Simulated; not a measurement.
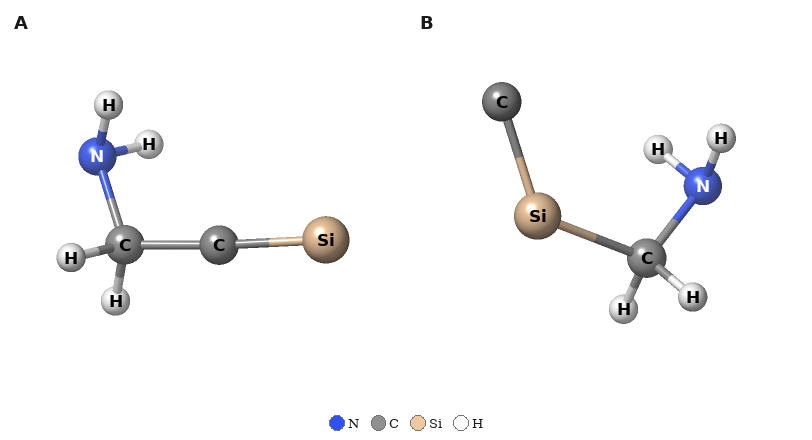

2 stationary structures of one formula. Charge −1, singlet. Geometries: PBE0-D4/def2-TZVPD. Electronic energies: PBE0-D4/def2-TZVPPD, without zero-point energy. No frequency run is at hand to confirm each as a minimum. Each is one conformer, not always the lowest.

Question: Which structure is the most stable?

Answer: A is lowest (Cs); B lies 2.838 eV above it (Cs).

Of two timed runs behind this (PBE0-D4/def2-TZVPPD; inputs of 8 atoms), the shorter took 3.7 s of wall time and the longer 3.8 s, on 2 threads of AMD EPYC 7B13. The hosts were shared, and the program was a development build.
